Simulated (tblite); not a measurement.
Run report: C5H14AlN, geometry relaxation (part 1 of 4)

C5H14AlN, computed with GFN2-xTB geometry optimisation, gas phase (tblite 0.8.0).

It belongs to a series of runs on one base structure; here: constitutional isomer.

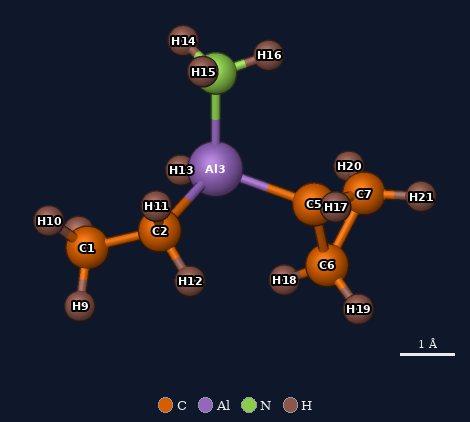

**Figure 1.** The structure as given in the input (ball-and-stick view, seen at a tilt; atoms are numbered from 1 in the order of the input). Sticks mark near contacts.

**Input file**
```
{"job": {"kind": "relax", "xc": "GFN2-xTB", "basis": "xTB"}, "charge": 0, "multiplicity": 1}
C     -2.661800    -1.036500    -0.423200
C     -1.573800    -0.779100     0.558300
Al    -0.213300     0.537000    -0.091800
N     -0.532400     2.232600     0.764100
C      1.530800    -0.127600     0.547600
C      2.157200    -1.136500    -0.403900
C      2.803200     0.228100    -0.155400
H     -2.460600    -0.597900    -1.422500
H     -2.774500    -2.144500    -0.515000
H     -3.608800    -0.630500     0.028100
H     -2.009800    -0.454500     1.522900
H     -1.033000    -1.739600     0.741800
H     -0.322400     0.699300    -1.658300
H     -0.948000     2.912600     0.121300
H     -1.124200     2.129600     1.631400
H      0.412300     2.582400     1.075400
H      1.556700    -0.310300     1.633000
H      1.660800    -1.324200    -1.368000
H      2.593000    -2.014400     0.117900
H      2.834600     0.855800    -1.046700
H      3.705100     0.135100     0.497200
```

The first line tells a small driver script what to run in tblite; the rest is the geometry in Å.

Run on 1 CPU thread, shared host.

Run as:
```bash
OMP_NUM_THREADS=1 python <driver script> task.json out
```

**What the program printed**
```
step      E/eV     max force
  0    -591.77426    2.152
  1    -592.09671    1.454
  2    -592.25103    0.737
  3    -592.32423    0.530
  4    -592.37106    0.469
  5    -592.39850    0.410
  6    -592.42428    0.423
  7    -592.44067    0.332
  8    -592.45023    0.197
  9    -592.45601    0.198
 10    -592.46135    0.218
 11    -592.46655    0.211
 12    -592.47277    0.223
 13    -592.48025    0.200
 14    -592.48749    0.203
 15    -592.49276    0.165
 16    -592.49634    0.141
 17    -592.49912    0.122
 18    -592.50127    0.102
 19    -592.50266    0.089
 20    -592.50374    0.079
 21    -592.50500    0.105
 22    -592.50661    0.106
 23    -592.50852    0.113
 24    -592.51078    0.139
 25    -592.51381    0.150
 26    -592.51813    0.164
 27    -592.52349    0.181
 28    -592.52881    0.169
 29    -592.53347    0.167
 30    -592.53736    0.179
 31    -592.54124    0.139
 32    -592.54474    0.118
 33    -592.54786    0.130
 34    -592.55074    0.145
 35    -592.55354    0.244
 36    -592.55734    0.171
 37    -592.56238    0.156
 38    -592.56829    0.124
 39    -592.57155    0.142
 40    -592.57609    0.144
 41    -592.57937    0.150
 42    -592.58353    0.164
 43    -592.58772    0.179
 44    -592.59300    0.145
 45    -592.59620    0.151
 46    -592.60038    0.137
 47    -592.60412    0.112
 48    -592.60695    0.107
 49    -592.60857    0.111
 50    -592.61016    0.104
 51    -592.61213    0.115
 52    -592.61686    0.127
 53    -592.61919    0.122
 54    -592.62215    0.094
 55    -592.62398    0.076
 56    -592.62555    0.078
 57    -592.62699    0.071
 58    -592.62840    0.079
 59    -592.62972    0.082
 60    -592.63078    0.075
 61    -592.63209    0.066
 62    -592.63305    0.061
 63    -592.63462    0.061
 64    -592.63554    0.056
 65    -592.63623    0.056
 66    -592.63699    0.056
 67    -592.63832    0.061
 68    -592.64012    0.097
 69    -592.64126    0.095
 70    -592.64276    0.124
 71    -592.64361    0.092
 72    -592.64508    0.045
 73    -592.64563    0.055
 74    -592.64646    0.064
 75    -592.64703    0.052
 76    -592.64791    0.043
 77    -592.64866    0.040
 78    -592.64915    0.037
 79    -592.64941    0.037
 80    -592.64965    0.038
 81    -592.64997    0.036
 82    -592.65041    0.053
 83    -592.65085    0.054
 84    -592.65127    0.048
 85    -592.65174    0.051
 86    -592.65236    0.057
 87    -592.65310    0.076
 88    -592.65373    0.082
 89    -592.65432    0.065
 90    -592.65481    0.054
 91    -592.65562    0.063
 92    -592.65611    0.069
 93    -592.65688    0.062
 94    -592.65736    0.043
 95    -592.65778    0.040
 96    -592.65814    0.046
 97    -592.65854    0.049
 98    -592.65897    0.047
 99    -592.65942    0.053
100    -592.65998    0.056
101    -592.66064    0.052
102    -592.66121    0.042
103    -592.66154    0.037
104    -592.66175    0.038
105    -592.66193    0.035
106    -592.66218    0.030
107    -592.66253    0.029
108    -592.66281    0.049
109    -592.66307    0.028
110    -592.66329    0.033
111    -592.66345    0.023
112    -592.66357    0.020
113    -592.66367    0.023
114    -592.66374    0.020
115    -592.66381    0.018
116    -592.66387    0.024
117    -592.66392    0.024
118    -592.66397    0.020
119    -592.66403    0.017
120    -592.66409    0.015
121    -592.66413    0.013
122    -592.66416    0.012
123    -592.66421    0.014
124    -592.66426    0.015
125    -592.66433    0.017
126    -592.66438    0.018
127    -592.66443    0.015
128    -592.66447    0.015
129    -592.66452    0.016
130    -592.66458    0.015
131    -592.66465    0.019
132    -592.66472    0.018
133    -592.66480    0.019
134    -592.66490    0.024
135    -592.66502    0.025
136    -592.66518    0.022
137    -592.66538    0.033
138    -592.66563    0.046
139    -592.66591    0.051
140    -592.66624    0.044
141    -592.66657    0.036
142    -592.66687    0.035
143    -592.66711    0.041
144    -592.66735    0.040
145    -592.66756    0.038
146    -592.66777    0.031
147    -592.66792    0.025
148    -592.66804    0.025
149    -592.66814    0.019
150    -592.66823    0.020
151    -592.66828    0.019
152    -592.66831    0.015
153    -592.66835    0.012
154    -592.66840    0.013
155    -592.66844    0.010
156    -592.66847    0.010
157    -592.66849    0.013
158    -592.66852    0.018
159    -592.66857    0.021
160    -592.66864    0.020
161    -592.66871    0.018
162    -592.66877    0.017
163    -592.66883    0.014
164    -592.66887    0.014
165    -592.66889    0.014
166    -592.66891    0.010
167    -592.66893    0.009
```

**Trajectory as extended XYZ (Å, eV, eV/Å), 39 of the 168 frames kept, from step=0 to step=167**
```
21
Properties=species:S:1:pos:R:3:forces:R:3 step=0 energy=-591.77426
C    -2.6618   -1.0365   -0.4232   -1.7000  -0.7830  -0.1990
C    -1.5738   -0.7791    0.5583    1.3560   0.4630   1.0640
Al   -0.2133    0.5370   -0.0918    0.0900  -1.8030  -1.1720
N    -0.5324    2.2326    0.7641    0.2850   1.0830   1.4930
C     1.5308   -0.1276    0.5476   -0.8520   0.8770  -0.3840
C     2.1572   -1.1365   -0.4039    0.1680   0.1980   1.1370
C     2.8032    0.2281   -0.1554    0.8260  -1.7810   0.3580
H    -2.4606   -0.5979   -1.4225   -0.2800  -0.2590   0.5560
H    -2.7745   -2.1445   -0.5150   -0.2960   0.8750  -0.3520
H    -3.6088   -0.6305    0.0281    0.5550  -0.3460  -1.0060
H    -2.0098   -0.4545    1.5229    0.0450  -0.5410   0.0190
H    -1.0330   -1.7396    0.7418   -0.2470   0.6250   0.2140
H    -0.3224    0.6993   -1.6583    0.0410   0.4450   0.1660
H    -0.9480    2.9126    0.1213    0.0330  -0.0370   0.2990
H    -1.1242    2.1296    1.6314    0.6150   0.2510  -1.0510
H     0.4123    2.5824    1.0754   -1.0600  -0.2350  -0.3590
H     1.5567   -0.3103    1.6330    0.6720  -0.3330  -0.2840
H     1.6608   -1.3242   -1.3680    0.3440   0.0790   0.6470
H     2.5930   -2.0144    0.1179   -0.1850   0.5660  -0.8390
H     2.8346    0.8558   -1.0467    0.0560   0.1180   0.6720
H     3.7051    0.1351    0.4972   -0.4660   0.5350  -0.9780
21
Properties=species:S:1:pos:R:3:forces:R:3 step=4 energy=-592.37106
C    -2.6878   -1.0550   -0.4084   -0.1570  -0.0710   0.0070
C    -1.5610   -0.7645    0.5877   -0.2290  -0.1610   0.0920
Al   -0.2133    0.4329   -0.1790    0.0230   0.0890   0.0560
N    -0.5259    2.2630    0.7868    0.0350  -0.2270  -0.1870
C     1.5194   -0.0759    0.5435    0.1970  -0.0580   0.0890
C     2.1367   -1.1330   -0.3538    0.0450  -0.0880   0.0220
C     2.8282    0.1569   -0.1598    0.0390   0.2800   0.2060
H    -2.4867   -0.6173   -1.3859    0.0290   0.0480  -0.0940
H    -2.8101   -2.1223   -0.5470   -0.1820  -0.1500  -0.0750
H    -3.6162   -0.6414   -0.0361   -0.2750   0.0360  -0.1170
H    -2.0081   -0.4964    1.5464   -0.0390  -0.1010   0.2370
H    -1.0382   -1.7105    0.7710    0.0620  -0.0570   0.1720
H    -0.3202    0.7449   -1.6648   -0.0120   0.2780  -0.3780
H    -0.9497    2.9216    0.1439   -0.0340   0.1480   0.0540
H    -1.1127    2.1485    1.6068    0.0000   0.0710   0.0000
H     0.3896    2.5935    1.0721    0.0090   0.1280   0.0280
H     1.6112   -0.3310    1.6016    0.2310   0.0080   0.0800
H     1.6899   -1.3163   -1.3159   -0.1520  -0.0320  -0.2210
H     2.5894   -2.0053    0.0771    0.0390  -0.2840   0.1440
H     2.8435    0.8524   -0.9813    0.0410   0.1410  -0.1390
H     3.7132    0.1720    0.4495    0.3300   0.0040   0.0220
21
Properties=species:S:1:pos:R:3:forces:R:3 step=9 energy=-592.45601
C    -2.7234   -1.0713   -0.4082    0.0660   0.0160   0.0580
C    -1.5946   -0.7839    0.6075   -0.0550   0.0100  -0.0620
Al   -0.2150    0.4192   -0.1948    0.0010  -0.0050   0.0560
N    -0.5209    2.2560    0.7670   -0.0140   0.0550  -0.0440
C     1.5448   -0.0799    0.5592    0.0650  -0.0300   0.0020
C     2.1576   -1.1366   -0.3491    0.0340   0.0180  -0.0100
C     2.8506    0.1685   -0.1469    0.0300  -0.0460  -0.0890
H    -2.4881   -0.6218   -1.3802    0.0020  -0.0660   0.0500
H    -2.8595   -2.1389   -0.5670   -0.0960   0.0000   0.0200
H    -3.6667   -0.6432   -0.0759   -0.0360  -0.0320  -0.0120
H    -2.0204   -0.5302    1.5880   -0.0830  -0.0440  -0.0860
H    -1.0390   -1.7154    0.8066   -0.1290  -0.0340  -0.0510
H    -0.3195    0.8094   -1.7158    0.0240   0.0520   0.1900
H    -0.9523    2.9444    0.1601   -0.0340   0.0690  -0.0910
H    -1.1043    2.1589    1.5919   -0.0370  -0.0870   0.0400
H     0.3794    2.6141    1.0693    0.1000   0.0250  -0.0230
H     1.6723   -0.3337    1.6164    0.0660   0.0230  -0.0090
H     1.6839   -1.3135   -1.3139    0.0780   0.0500   0.1080
H     2.5860   -2.0331    0.0833    0.0130   0.0880  -0.0350
H     2.8546    0.8670   -0.9766    0.0290  -0.0440   0.0370
H     3.7657    0.1811    0.4333   -0.0210  -0.0170  -0.0480
21
Properties=species:S:1:pos:R:3:forces:R:3 step=13 energy=-592.48025
C    -2.7421   -1.0800   -0.4044   -0.1270  -0.0300  -0.1060
C    -1.6168   -0.7920    0.6043    0.0060  -0.0360   0.0500
Al   -0.2112    0.4197   -0.1691    0.0440  -0.0460   0.1090
N    -0.5215    2.2777    0.7550    0.0320  -0.0480  -0.0030
C     1.5686   -0.0876    0.5662   -0.0190   0.1680   0.0210
C     2.1814   -1.1324   -0.3491   -0.1170  -0.0550   0.0740
C     2.8704    0.1660   -0.1577   -0.0210   0.0660   0.0970
H    -2.4854   -0.6420   -1.3704   -0.0570  -0.0150  -0.1220
H    -2.9061   -2.1448   -0.5636    0.0340  -0.0210   0.0520
H    -3.6934   -0.6520   -0.0918    0.0360   0.0770   0.0210
H    -2.0549   -0.5530    1.5803   -0.0550   0.0430   0.0320
H    -1.0791   -1.7324    0.8025   -0.0010  -0.0490  -0.0380
H    -0.3114    0.8515   -1.6761    0.0210   0.0090   0.1330
H    -0.9586    2.9671    0.1475    0.0220  -0.0360   0.0960
H    -1.1007    2.1387    1.5814    0.0680   0.0690  -0.1110
H     0.3883    2.6247    1.0541   -0.1040   0.0180  -0.0390
H     1.7184   -0.3268    1.6254    0.0400  -0.0130  -0.0550
H     1.6956   -1.3002   -1.2989   -0.0530  -0.0420  -0.1670
H     2.5961   -2.0273    0.0822    0.1650  -0.1100   0.0220
H     2.8678    0.8663   -0.9796    0.0170   0.0340  -0.0860
H     3.7858    0.1761    0.4161    0.0690   0.0170   0.0200
21
Properties=species:S:1:pos:R:3:forces:R:3 step=18 energy=-592.50127
C    -2.7687   -1.0872   -0.4176    0.0660   0.0270   0.0390
C    -1.6423   -0.8076    0.6041   -0.0300  -0.0030  -0.0390
Al   -0.2073    0.4085   -0.1237   -0.0080  -0.0390  -0.0210
N    -0.5158    2.2806    0.7377   -0.0080  -0.0080   0.0130
C     1.5907   -0.0726    0.5773    0.0340  -0.0830   0.0110
C     2.1866   -1.1316   -0.3429    0.0310   0.0220  -0.0230
C     2.8840    0.1704   -0.1610   -0.0080   0.0180  -0.0320
H    -2.5024   -0.6673   -1.3910   -0.0650  -0.0500  -0.0160
H    -2.9386   -2.1550   -0.5488   -0.0260   0.0220  -0.0030
H    -3.7084   -0.6373   -0.1020    0.0150   0.0470  -0.0460
H    -2.0949   -0.5645    1.5762    0.0170  -0.0340  -0.0280
H    -1.1152   -1.7579    0.7915   -0.0160   0.0150   0.0280
H    -0.2980    0.8861   -1.6083    0.0130  -0.0230   0.0030
H    -0.9625    2.9792    0.1515   -0.0290  -0.0170  -0.0520
H    -1.0898    2.1367    1.5611   -0.0310   0.0230   0.0940
H     0.3846    2.6420    1.0357    0.0630   0.0280   0.0150
H     1.7646   -0.3219    1.6288    0.0120   0.0070   0.0250
H     1.7024   -1.2984   -1.3012    0.0050  -0.0130   0.0680
H     2.6305   -2.0257    0.0769   -0.0130   0.0520  -0.0260
H     2.8826    0.8639   -0.9926   -0.0090  -0.0100   0.0060
H     3.8089    0.1765    0.4025   -0.0130   0.0200  -0.0150
21
Properties=species:S:1:pos:R:3:forces:R:3 step=22 energy=-592.50661
C    -2.7735   -1.0863   -0.4209   -0.0830  -0.0210  -0.0550
C    -1.6508   -0.8129    0.5993    0.0520   0.0120   0.0110
Al   -0.2054    0.3962   -0.1123    0.0460   0.0460   0.0150
N    -0.5148    2.2823    0.7422   -0.0020   0.0220   0.0650
C     1.6000   -0.0814    0.5839   -0.0260   0.0560   0.0030
C     2.1967   -1.1280   -0.3440    0.0010  -0.0390   0.0320
C     2.8869    0.1756   -0.1655   -0.0140  -0.0040   0.0200
H    -2.5220   -0.6865   -1.4056    0.0710   0.0010  -0.0120
H    -2.9552   -2.1528   -0.5429   -0.0620  -0.0060   0.0260
H    -3.7077   -0.6182   -0.1161   -0.0080   0.0150   0.0080
H    -2.1040   -0.5743    1.5709   -0.0140   0.0190  -0.0040
H    -1.1281   -1.7637    0.7949    0.0020  -0.0190  -0.0210
H    -0.2900    0.8897   -1.5889    0.0130  -0.0310  -0.0390
H    -0.9676    2.9714    0.1459    0.0170  -0.0790   0.0060
H    -1.0876    2.1474    1.5711    0.0410   0.0490   0.0080
H     0.3883    2.6521    1.0309   -0.0540  -0.0140  -0.0150
H     1.7835   -0.3205    1.6369    0.0220  -0.0200  -0.0130
H     1.7015   -1.3026   -1.2918   -0.0330   0.0090  -0.0390
H     2.6436   -2.0181    0.0706    0.0740  -0.0690   0.0300
H     2.8834    0.8645   -0.9986   -0.0410   0.0470  -0.0130
H     3.8138    0.1831    0.3943   -0.0010   0.0250  -0.0130
21
Properties=species:S:1:pos:R:3:forces:R:3 step=26 energy=-592.51813
C    -2.7956   -1.0846   -0.4397    0.0770   0.0170   0.0560
C    -1.6594   -0.8217    0.5825   -0.1200  -0.0420  -0.0420
Al   -0.1877    0.3849   -0.0860   -0.1120   0.0010   0.0070
N    -0.5151    2.2832    0.7746    0.0180  -0.1430  -0.0780
C     1.6180   -0.0914    0.6006    0.0540  -0.0480   0.0010
C     2.2163   -1.1333   -0.3376   -0.0140   0.0430  -0.0090
C     2.8836    0.1894   -0.1748    0.0240  -0.0650  -0.0700
H    -2.5397   -0.7331   -1.4427    0.1340  -0.0060   0.0780
H    -3.0188   -2.1479   -0.5185   -0.0750   0.0230   0.0310
H    -3.7058   -0.5637   -0.1465    0.0020  -0.0180   0.0010
H    -2.1231   -0.5870    1.5517    0.0090   0.0780  -0.0260
H    -1.1540   -1.7804    0.7926    0.0080   0.0020  -0.1190
H    -0.2652    0.8762   -1.5659    0.0410   0.0100  -0.0180
H    -0.9771    2.9177    0.1286   -0.0130  -0.0380   0.0410
H    -1.0743    2.1965    1.6169   -0.0080   0.0540   0.0260
H     0.3888    2.6742    1.0206    0.0260   0.0400   0.0160
H     1.8294   -0.3245    1.6490    0.0080   0.0030  -0.0010
H     1.6904   -1.3106   -1.2747    0.1000  -0.0040   0.1060
H     2.6984   -2.0190    0.0643   -0.0620   0.1270  -0.0540
H     2.8624    0.8806   -1.0116   -0.0840  -0.0600   0.0900
H     3.8196    0.2115    0.3708   -0.0140   0.0270  -0.0340
21
Properties=species:S:1:pos:R:3:forces:R:3 step=31 energy=-592.54124
C    -2.8294   -1.0832   -0.4597   -0.0980  -0.0010  -0.0380
C    -1.6944   -0.8416    0.5507    0.1030   0.0530   0.0760
Al   -0.1805    0.3572   -0.0401    0.0900  -0.0360  -0.0110
N    -0.5071    2.2583    0.8221    0.0110   0.0750   0.0420
C     1.6508   -0.1141    0.6304   -0.0700   0.0460   0.0270
C     2.2473   -1.1318   -0.3252    0.0210  -0.0030  -0.0150
C     2.8813    0.2044   -0.1939   -0.0690   0.0720   0.0850
H    -2.5229   -0.8175   -1.4722    0.0240  -0.0300  -0.0010
H    -3.1526   -2.1249   -0.4690    0.0190   0.0200   0.0020
H    -3.6985   -0.4782   -0.2063    0.0070   0.0660  -0.0720
H    -2.1540   -0.5869    1.5150    0.0280  -0.0260   0.0850
H    -1.1995   -1.8078    0.7467    0.0070  -0.0080  -0.0120
H    -0.2080    0.8613   -1.5270    0.0280   0.0320   0.0490
H    -0.9963    2.8058    0.1166   -0.0010  -0.0620   0.0320
H    -1.0461    2.2931    1.6856    0.0270  -0.0610  -0.0810
H     0.3869    2.7143    0.9989   -0.0220  -0.0760  -0.0560
H     1.9128   -0.3309    1.6695   -0.0290  -0.0080   0.0290
H     1.6943   -1.3286   -1.2338   -0.0220  -0.0250  -0.1180
H     2.7781   -1.9950    0.0466    0.0070  -0.0560   0.0710
H     2.7953    0.8966   -1.0189   -0.0570   0.0280  -0.0670
H     3.8335    0.2665    0.3182   -0.0040   0.0010  -0.0280
```

Time and hardware: the GFN2-xTB geometry optimisation behind this (21 atoms in its input) took 4.9 s of wall time on one thread of Intel Xeon at 2.5 GHz, with a peak memory of 0.18 GiB. The machine was shared with other jobs.
